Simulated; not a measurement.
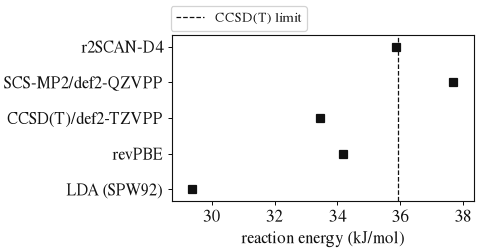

Electronic reaction energy of SnHOCl ([OH][Sn][Cl]) [singlet] + H₂S (S) → SnH₂SO ([OH][Sn][SH]) [singlet] + HCl (Cl) (SMILES in brackets) at several levels (functionals in def2-TZVPP unless a basis is named), isolated molecules at PBE0-D4 triple-zeta geometries, minima by their frequencies, no zero-point or thermal terms. The line is frozen-core CCSD(T) at the basis limit (MP2 extrapolated from triple and quadruple zeta, plus CCSD(T) less MP2 in a smaller set). No dispersion term is added to revPBE. The distance of SCS-MP2/def2-QZVPP and CCSD(T)/def2-TZVPP to the limit includes basis error. Core potentials past Kr.

### Which level comes closest to the line (CCSD(T) limit), and which misses most?

Closest r2SCAN-D4 (35.9 kJ/mol), against 35.9 kJ/mol; farthest LDA (SPW92) (29.4 kJ/mol).

### Give the values.

```
             level  kJ/mol  less CCSD(T) limit
         r2SCAN-D4    35.9                −0.1
SCS-MP2/def2-QZVPP    37.7                 1.7
CCSD(T)/def2-TZVPP    33.4                −2.5
            revPBE    34.2                −1.7
       LDA (SPW92)    29.4                −6.6
     CCSD(T) limit    35.9                 0.0
```

Caveats: outer-core shells are correlated without core-valence functions, which makes the correlated values less sure; spin-orbit coupling is left out, and with Sn it can shift these values.
